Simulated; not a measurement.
# Cl on Cu(111): the work function

The potential energy of an electron, averaged over planes parallel to the surface, for a clean slab of Cu(111) and one with Cl on its upper face (PBE). Zero is each slab's Fermi level.

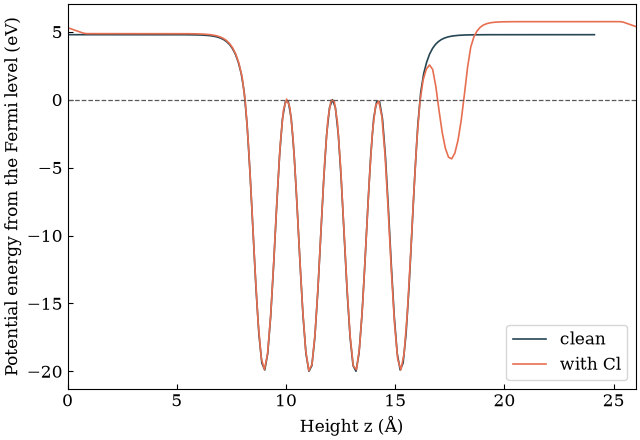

There is one Cl atom to 11.3 Å² of surface. Cl raises the work function of the covered face from 4.79 to 5.75 eV; the bare lower face of the same slab stays at 4.86 eV. A rise means that the layer carries a dipole with its negative end outwards, of 0.06 e Å for each adsorbate. The slopes at the cell's edges are the counter-step of the dipole correction.

Values given without a source come from calculations.

Wall times of the underlying runs (PBE, cutoff 420 eV), all on 4 threads of Arm Neoverse V1, shared host:

| run | formula | atoms | k-mesh | wall time |
| --- | --- | --- | --- | --- |
| relaxation of atoms | Cu | 4 | 12×12×1 | 5.2 s |
| relaxation of atoms and DOS | Cu8Cl | 18 | 6×6×1 | 14 min |
